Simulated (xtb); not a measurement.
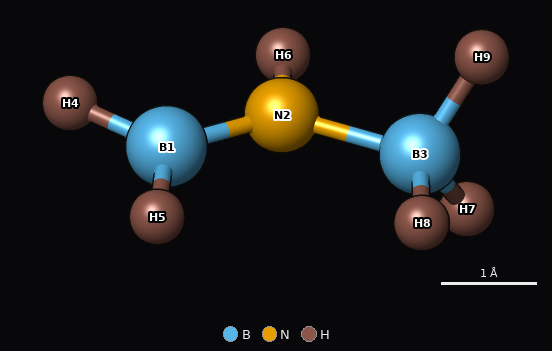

**Figure 1.** The structure as given in the input (ball-and-stick view, seen at a tilt; atoms are numbered from 1 in the order of the input). Bond lengths as drawn: B–H 1.19 to 1.23 Å, B–N 1.36 to 1.55 Å and H–N 1.01 Å.

Property calculation of B2NH6 (charge −1)

- system: B2NH6, charge −1, SMILES BN[BH3-]
- method: GFN2-xTB (xtb 6.7.1)

The geometry comes from this level: GFN2-xTB.

### The program's output
```
* xtb version 6.7.1
   ID    Z sym.   atoms
    1    5 B      1, 3
    2    7 N      2
    3    1 H      4-9

           -------------------------------------------------
          |                Calculation Setup                |
           -------------------------------------------------

          program call               : xtb --ceh --cma --pop --iterations 500 -I input.inp -- mol.json
          coordinate file            : mol.json
          omp threads                :                     1

------------------------------------
 Calculation of CEH charges
 CEH charges written to ceh.charges
------------------------------------

           -------------------------------------------------
          |                 G F N 2 - x T B                 |
           -------------------------------------------------

      * Hamiltonian:
        H0-scaling (s, p, d)           1.850000    2.230000    2.230000
        zeta-weighting                 0.500000
      * Dispersion:
        s8                             2.700000
        a1                             0.520000
        a2                             5.000000
        s9                             5.000000
      * Repulsion:
        kExp                           1.500000    1.000000
        rExp                           1.000000
      * Coulomb:
        alpha                          2.000000
        third order                    shell-resolved
        anisotropic                    true
        a3                             3.000000
        a5                             4.000000
        cn-shift                       1.200000
        cn-exp                         4.000000
        max-rad                        5.000000

          ...................................................
          :                      SETUP                      :
          :.................................................:
          :  # basis functions                  18          :
          :  # atomic orbitals                  18          :
          :  # shells                           12          :
          :  # electrons                        18          :
          :  max. iterations                   500          :
          :  Hamiltonian                  GFN2-xTB          :
          :  restarted?                      false          :
          :  GBSA solvation                  false          :
          :  PC potential                    false          :
          :  electronic temp.          300.0000000     K    :
          :  accuracy                    1.0000000          :
          :  -> integral cutoff          0.2500000E+02      :
          :  -> integral neglect         0.1000000E-07      :
          :  -> SCF convergence          0.1000000E-05 Eh   :
          :  -> wf. convergence          0.1000000E-03 e    :
          :  Broyden damping             0.4000000          :
          :  net charge                         -1          :
          :  unpaired electrons                  0          :
          ...................................................

 iter      E             dE          RMSdq      gap      omega  full diag
   1     -8.5910941 -0.859109E+01  0.103E+01    6.73       0.0  T
   2     -8.7442391 -0.153145E+00  0.641E+00    4.85       1.0  T
   3     -8.7425357  0.170343E-02  0.366E+00    6.10       1.0  T
   4     -8.7751518 -0.326161E-01  0.105E+00    4.88       1.0  T
   5     -8.7807615 -0.560976E-02  0.667E-01    5.36       1.0  T
   6     -8.7825817 -0.182014E-02  0.172E-01    5.18       1.0  T
   7     -8.7826616 -0.799444E-04  0.962E-02    5.21       1.0  T
   8     -8.7827160 -0.544426E-04  0.524E-02    5.19       1.0  T
   9     -8.7827408 -0.247316E-04  0.125E-02    5.20       2.7  T
  10     -8.7827421 -0.129566E-05  0.506E-03    5.20       6.6  T
  11     -8.7827423 -0.250588E-06  0.488E-04    5.20      68.3  T
  12     -8.7827423 -0.334364E-10  0.261E-04    5.20     128.0  T

   *** convergence criteria satisfied after 12 iterations ***

         #    Occupation            Energy/Eh            Energy/eV
      -------------------------------------------------------------
         1        2.0000           -0.3676240             -10.0036
       ...           ...                  ...                  ...
         3        2.0000           -0.2800539              -7.6207
         4        2.0000           -0.2568695              -6.9898
         5        2.0000           -0.2228466              -6.0640
         6        2.0000           -0.2105114              -5.7283
         7        2.0000           -0.1911918              -5.2026
         8        2.0000           -0.1692962              -4.6068
         9        2.0000           -0.1579165              -4.2971 (HOMO)
        10                          0.0332611               0.9051 (LUMO)
        11                          0.2965125               8.0685
        12                          0.3627299               9.8704
        13                          0.4602206              12.5232
        14                          0.4723233              12.8526
       ...                                ...                  ...
        18                          0.7539564              20.5162
      -------------------------------------------------------------
                  HL-Gap            0.1911776 Eh            5.2022 eV
             Fermi-level           -0.0623277 Eh           -1.6960 eV

 SCC (total)                   0 d,  0 h,  0 min,  0.006 sec
 SCC setup                      ...        0 min,  0.000 sec (  1.500%)
 Dispersion                     ...        0 min,  0.000 sec (  0.707%)
 classical contributions        ...        0 min,  0.000 sec (  0.290%)
 integral evaluation            ...        0 min,  0.000 sec (  7.295%)
 iterations                     ...        0 min,  0.004 sec ( 72.515%)
 molecular gradient             ...        0 min,  0.001 sec ( 15.734%)
 printout                       ...        0 min,  0.000 sec (  1.319%)

         :::::::::::::::::::::::::::::::::::::::::::::::::::::
         ::                     SUMMARY                     ::
         :::::::::::::::::::::::::::::::::::::::::::::::::::::
         :: total energy              -8.688783264969 Eh    ::
         :: gradient norm              0.000954370102 Eh/a0 ::
         :: HOMO-LUMO gap              5.202207434824 eV    ::
         ::.................................................::
         :: SCC energy                -8.782741555342 Eh    ::
         :: -> isotropic ES            0.183208535531 Eh    ::
         :: -> anisotropic ES          0.020179641908 Eh    ::
         :: -> anisotropic XC          0.003354135410 Eh    ::
         :: -> dispersion             -0.006146861250 Eh    ::
         :: repulsion energy           0.093958290373 Eh    ::
         :: add. restraining           0.000000000000 Eh    ::
         :: total charge              -1.000000000000 e     ::
         :::::::::::::::::::::::::::::::::::::::::::::::::::::

           -------------------------------------------------
          |                Property Printout                |
           -------------------------------------------------

    * Orbital Energies and Occupations

         #    Occupation            Energy/Eh            Energy/eV
      -------------------------------------------------------------
         1        2.0000           -0.3676240             -10.0036
         2        2.0000           -0.3027425              -8.2380
         3        2.0000           -0.2800539              -7.6207
         4        2.0000           -0.2568695              -6.9898
         5        2.0000           -0.2228466              -6.0640
         6        2.0000           -0.2105114              -5.7283
         7        2.0000           -0.1911918              -5.2026
         8        2.0000           -0.1692962              -4.6068
         9        2.0000           -0.1579165              -4.2971 (HOMO)
        10                          0.0332611               0.9051 (LUMO)
        11                          0.2965125               8.0685
        12                          0.3627299               9.8704
        13                          0.4602206              12.5232
        14                          0.4723233              12.8526
        15                          0.5031602              13.6917
        16                          0.5774985              15.7145
        17                          0.6383950              17.3716
        18                          0.7539564              20.5162
      -------------------------------------------------------------
                  HL-Gap            0.1911776 Eh            5.2022 eV
             Fermi-level           -0.0623277 Eh           -1.6960 eV

     #   Z          covCN         q      C6AA      α(0)
     1   5 B        2.698     0.239    17.891     7.098
     2   7 N        2.531    -0.338    28.732     7.960
     3   5 B        3.566     0.243    17.960     6.988
     4   1 H        0.924    -0.234    13.726     5.794
     5   1 H        0.933    -0.194    10.326     5.024
     6   1 H        0.860     0.093     1.864     2.139
     7   1 H        0.907    -0.277    18.979     6.815
     8   1 H        0.920    -0.255    16.104     6.276
     9   1 H        0.908    -0.277    19.008     6.820

 Mol. C6AA /au·bohr⁶  :       1210.785862
 Mol. C8AA /au·bohr⁸  :      22941.147324
 Mol. α(0) /au        :         54.915428

Wiberg/Mayer (AO) data.
largest (>0.10) Wiberg bond orders for each atom

 ---------------------------------------------------------------------------
     #   Z sym  total        # sym  WBO       # sym  WBO       # sym  WBO
 ---------------------------------------------------------------------------
     1   5 B    3.518 --     2 N    1.611     5 H    0.942     4 H    0.924
     2   7 N    3.425 --     1 B    1.611     6 H    0.972     3 B    0.827
     3   5 B    3.569 --     8 H    0.923     9 H    0.901     7 H    0.900
                             2 N    0.827
     4   1 H    0.945 --     1 B    0.924
     5   1 H    0.963 --     1 B    0.942
     6   1 H    0.991 --     2 N    0.972
     7   1 H    0.923 --     3 B    0.900
     8   1 H    0.935 --     3 B    0.923
     9   1 H    0.923 --     3 B    0.901
 ---------------------------------------------------------------------------

Topologies differ in total number of bonds
Writing topology from bond orders to xtbtopo.mol

molecular dipole:
                 x           y           z       tot (Debye)
 q only:       -0.641      -0.397       0.002
   full:       -0.824      -0.624       0.006       2.628
molecular quadrupole (traceless):
                xx          xy          yy          xz          yz          zz
 q only:       -8.893       0.265       3.886      -0.008      -0.006       5.007
  q+dip:       -9.751       0.173       5.402      -0.005      -0.018       4.349
   full:       -9.740       0.371       4.640      -0.005      -0.013       5.100

           -------------------------------------------------
          | TOTAL ENERGY               -8.688783264969 Eh   |
          | GRADIENT NORM               0.000954370102 Eh/α |
          | HOMO-LUMO GAP               5.202207434824 eV   |
           -------------------------------------------------

------------------------------------------------------------------------
------------------------------------------------------------------------
 total:
 *  cpu-time:     0 d,  0 h,  0 min,  0.020 sec
 * ratio c/w:     0.999 speedup
 SCF:
 *  cpu-time:     0 d,  0 h,  0 min,  0.006 sec
 * ratio c/w:     0.999 speedup
```

### Standard error
```
normal termination of xtb
```

The run was set up as follows.

### Input (mol.json)
```
{
 "schema_name": "qcschema_molecule",
 "schema_version": 2,
 "symbols": [
  "B",
  "N",
  "B",
  "H",
  "H",
  "H",
  "H",
  "H",
  "H"
 ],
 "geometry": [
  -2.07121542,
  1.24797513,
  -1.39340846,
  0.19362134,
  0.88577133,
  -0.23493075,
  1.39560054,
  -1.40652315,
  1.15199594,
  -2.57866358,
  3.24418732,
  -2.363934,
  -3.61200362,
  -0.37641455,
  -1.47946658,
  1.43020142,
  2.34486666,
  -0.23903146,
  3.31866143,
  -2.04349314,
  0.0048566,
  -0.07700634,
  -3.15824258,
  1.25859539,
  2.00078533,
  -0.73810813,
  3.29532331
 ],
 "molecular_charge": -1,
 "molecular_multiplicity": 1
}
```

### File input.inp
```
$scc
   guess=sad
$end
```

Launch command:
```bash
xtb --ceh --cma --pop --iterations 500 -I input.inp -- mol.json > run.log
```

### Key numbers

| quantity | value |
| --- | --- |
| outcome | converged |
| electrons treated | 18 |
| total energy | −8.688783 hartree |
| dispersion energy | −0.006147 hartree |
| basis functions | 18 |
| HOMO | −4.30 eV |
| LUMO | 0.91 eV |
| hardware | 1 thread of AMD EPYC (Zen 3), 176 GiB of memory available, shared host |
| peak memory | 0.069 GiB |

### Notes

Settings noted for this run: method = gfn2-xtb; task = ceh; x = {"guess": "sad", "max_iter": 500}; partner = base.
